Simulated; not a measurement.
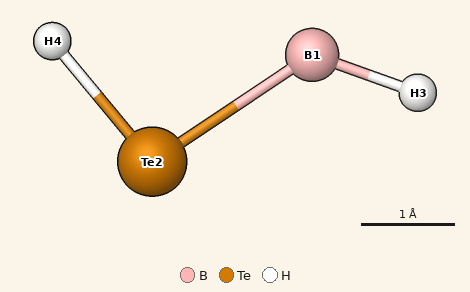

Figure 1. The starting structure (ball-and-stick view, seen on its broad side; atoms are numbered from 1 in the order of the input). Bond lengths as drawn: B–H 1.21 Å, B–Te 2.10 Å and H–Te 1.69 Å.

**Run report: BH$_{2}$Te, geometry relaxation**

The run: geometry relaxation of BH$_{2}$Te, multiplicity 2, SMILES [BH][TeH]. Method and program: UKS PBE0-D4/def2-TZVP.

Figures and captions count atoms from 1; the log counts them from 0 in places.

## The input
```yaml
crystal:
  periodic: [false, false, false]
  atoms:
    - { symbol: B, position_ang: [-0.098868, -0.879194, 0.273713] }
    - { symbol: Te, position_ang: [0.414023, 1.124242, -0.065267] }
    - { symbol: H, position_ang: [0.403202, -1.626263, 1.086518] }
    - { symbol: H, position_ang: [-0.718356, 1.381216, -1.294963] }
magnetization:
  spin_polarized: true
  initial_magnetization: 1
basis:
  gaussian: { orbitals: def2-TZVP }
hamiltonian:
  xc: pbe0
  dispersion: d4
output:
  forces: true
relax:
  f_tol: 0.003
  max_steps: 120
```

Hardware: 1 thread of Arm Neoverse N1, 16 GiB of memory available, shared host.

Command:
```bash
dft run input.yaml --threads 1 --pin off --max-ram 2560MiB --backend cpu --events-out ev --progress --plain --runs-dir out
```

## Log
```
The last accepted step is kept in [file] (removed where the run ends without a failure and the disk answers)
Engine: dft, aarch64-unknown-linux-gnu
Functional definition: PBE0
  parameter a = 0.25
  parameter kappa = 0.804
  parameter beta = 0.06672455060314922
  exchange = (1 - a)*pbe_x(kappa = kappa, mu = beta*pi^2/3) + a*exact_x
  correlation = pbe_c(beta = beta)
695 factors; their error is unknown
mean field evaluation 1: about -7997.5929 eV, gradient 1.6e1 eV
mean field evaluation 2: about -7995.7317 eV, gradient 2.4e1 eV
mean field evaluation 4: about -7999.2815 eV, gradient 9.2e-1 eV
mean field evaluation 8: about -7999.2890 eV, gradient 5.2e-2 eV
mean field evaluation 16: about -7999.4396 eV, gradient 5.1e-4 eV
mean field -7999.43956864 eV, -293.9739819326 hartree, gradient 7.2e-5 eV, S^2 0.757719; 0 other end points of the search recorded, 0 dependent functions left out
the calculation of the forces begins
reference -7999.43959600 eV, -293.9739829381 hartree; 16, 15 occupied and 77, 78 virtual orbitals, 695 factors
relax step   1: F+E_penalty+E_count = -7999.49464376 eV  Δ(F+E_penalty+E_count) = +0.000e0 eV  max|allowed force component| = 3.544e-1 eV/Å  Δτ_max = 0.0000 Å  (34 SCF iters, accepted)
these checks for a lower state are left out or cut short: starts, cluster_reference, orbital_swaps, neighbouring_geometries, increment
695 factors; their error is unknown
mean field -7999.45093188 eV, -293.9743995240 hartree, gradient 2.1e-5 eV, S^2 0.757557; 0 other end points of the search recorded, 0 dependent functions left out
the calculation of the forces begins
reference -7999.45095915 eV, -293.9744005263 hartree; 16, 15 occupied and 77, 78 virtual orbitals, 695 factors
relax step   2: F+E_penalty+E_count = -7999.50616556 eV  Δ(F+E_penalty+E_count) = -1.152e-2 eV  max|allowed force component| = 2.042e-1 eV/Å  Δτ_max = 0.0413 Å  (35 SCF iters, accepted)
these checks for a lower state are left out or cut short: starts, cluster_reference, orbital_swaps, neighbouring_geometries, increment
695 factors; their error is unknown
mean field evaluation 32: about -7999.4540 eV, gradient 2.2e-5 eV
mean field -7999.45399779 eV, -293.9745121939 hartree, gradient 2.2e-5 eV, S^2 0.757668; 0 other end points of the search recorded, 0 dependent functions left out
the calculation of the forces begins
reference -7999.45402513 eV, -293.9745131989 hartree; 16, 15 occupied and 77, 78 virtual orbitals, 695 factors
relax step   3: F+E_penalty+E_count = -7999.50916734 eV  Δ(F+E_penalty+E_count) = -3.002e-3 eV  max|allowed force component| = 3.878e-2 eV/Å  Δτ_max = 0.0205 Å  (38 SCF iters, accepted)
these checks for a lower state are left out or cut short: starts, cluster_reference, orbital_swaps, neighbouring_geometries, increment
695 factors; their error is unknown
mean field -7999.45412571 eV, -293.9745168952 hartree, gradient 2.1e-5 eV, S^2 0.757672; 0 other end points of the search recorded, 0 dependent functions left out
the calculation of the forces begins
reference -7999.45415304 eV, -293.9745178993 hartree; 16, 15 occupied and 77, 78 virtual orbitals, 695 factors
relax step   4: F+E_penalty+E_count = -7999.50931523 eV  Δ(F+E_penalty+E_count) = -1.479e-4 eV  max|allowed force component| = 1.471e-2 eV/Å  Δτ_max = 0.0068 Å  (39 SCF iters, accepted)
these checks for a lower state are left out or cut short: starts, cluster_reference, orbital_swaps, neighbouring_geometries, increment
695 factors; their error is unknown
mean field -7999.45415793 eV, -293.9745180792 hartree, gradient 2.3e-5 eV, S^2 0.757674; 0 other end points of the search recorded, 0 dependent functions left out
the calculation of the forces begins
reference -7999.45418527 eV, -293.9745190840 hartree; 16, 15 occupied and 77, 78 virtual orbitals, 695 factors
relax step   5: F+E_penalty+E_count = -7999.50934103 eV  Δ(F+E_penalty+E_count) = -2.580e-5 eV  max|allowed force component| = 2.280e-3 eV/Å  Δτ_max = 0.0024 Å  (40 SCF iters, accepted)
695 factors; their error is unknown
mean field evaluation 64: about -7999.3029 eV, gradient 1.3e-1 eV
```

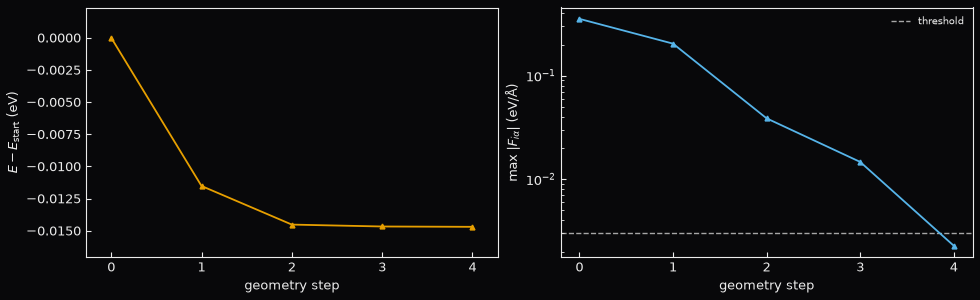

Figure 2. Progress of the relaxation, step by step (the first geometry is step 0 here and step 1 in the log).

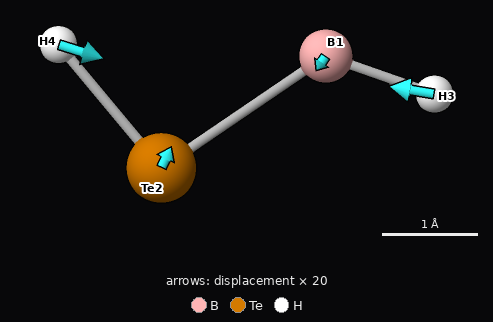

Figure 3. The starting structure with the displacements as teal arrows, magnified 20 times (ball-and-stick view, seen on its broad side). The two geometries are laid on each other by the best rigid fit. After 4 geometry steps the energy has fallen by 0.015 eV. The largest force component goes from 0.35 to 0.0023 eV/Å. The atom that moves furthest after the best rigid fit is H4 (0.026 Å). By element the largest moves are H 0.026 Å, Te 0.013 Å, B 0.010 Å. Distances before and after: Te2–H4 1.691 → 1.664 Å, B1–H3 1.213 → 1.191 Å, B1–Te2 2.096 → 2.075 Å. (Atoms are counted from 1 in the order of the input.)

```
mean field -7999.45415793 eV, -293.9745180792 hartree, gradient 2.3e-5 eV, S^2 0.757674; 1 other end points of the search recorded, 0 dependent functions left out
the calculation of the forces begins
reference -7999.45418527 eV, -293.9745190840 hartree; 16, 15 occupied and 77, 78 virtual orbitals, 695 factors
Total energy: -7999.50936837 eV, -293.9765470253 hartree
Atom 0 at    -0.094116    -0.870727     0.274836 Å, force    -0.000951     0.001394    -0.001531 eV/Å
Atom 1 at     0.406763     1.113951    -0.068106 Å, force     0.000741    -0.002280     0.001697 eV/Å
Atom 2 at     0.395468    -1.607997     1.071144 Å, force     0.001115     0.000283     0.000984 eV/Å
Atom 3 at    -0.708114     1.364774    -1.277872 Å, force    -0.000904     0.000603    -0.001150 eV/Å
Dipole moment:     0.060582     0.159529    -0.007448 e Å
```

## Trajectory as extended XYZ (Å, eV, eV/Å), 5 frames, from step=1 to step=5
```
4
Properties=species:S:1:pos:R:3:forces:R:3 step=1 energy=-7999.49464
B    -0.0989   -0.8792    0.2737    0.2715  -0.0159   0.2755
Te    0.4140    1.1242   -0.0653   -0.3544  -0.2275  -0.2547
H     0.4032   -1.6263    1.0865   -0.2019   0.3138  -0.3325
H    -0.7184    1.3812   -1.2950    0.2848  -0.0704   0.3117
4
Properties=species:S:1:pos:R:3:forces:R:3 step=2 energy=-7999.50617
B    -0.1018   -0.8687    0.2664    0.0803  -0.1441   0.1404
Te    0.4046    1.1133   -0.0700    0.1727   0.0068   0.1680
H     0.3984   -1.6004    1.0709   -0.0746   0.0719  -0.1042
H    -0.7012    1.3558   -1.2673   -0.1783   0.0654  -0.2042
4
Properties=species:S:1:pos:R:3:forces:R:3 step=3 energy=-7999.50917
B    -0.0951   -0.8745    0.2755    0.0032   0.0133  -0.0024
Te    0.4036    1.1116   -0.0702    0.0327  -0.0152   0.0388
H     0.3983   -1.6083    1.0741   -0.0077   0.0144  -0.0137
H    -0.7068    1.3713   -1.2794   -0.0282  -0.0125  -0.0227
4
Properties=species:S:1:pos:R:3:forces:R:3 step=4 energy=-7999.50932
B    -0.0958   -0.8718    0.2736    0.0083   0.0062   0.0057
Te    0.4072    1.1129   -0.0672   -0.0147  -0.0015  -0.0139
H     0.3965   -1.6059    1.0713   -0.0033  -0.0066  -0.0004
H    -0.7079    1.3647   -1.2777    0.0097   0.0019   0.0087
4
Properties=species:S:1:pos:R:3:forces:R:3 step=5 energy=-7999.50934
B    -0.0941   -0.8707    0.2748   -0.0010   0.0014  -0.0015
Te    0.4068    1.1140   -0.0681    0.0007  -0.0023   0.0017
H     0.3955   -1.6080    1.0711    0.0011   0.0003   0.0010
H    -0.7081    1.3648   -1.2779   -0.0009   0.0006  -0.0011
```

## Results in brief

| quantity | value |
| --- | --- |
| outcome | converged |
| total energy | −7999.5094 eV |
| mean-field energy | −7999.4542 eV |
| ⟨S²⟩ | 0.758 |
| largest force (length of the vector) at the end | 0.003 eV/Å |
| wall time | 33 s |
| peak memory | 0.18 GiB |
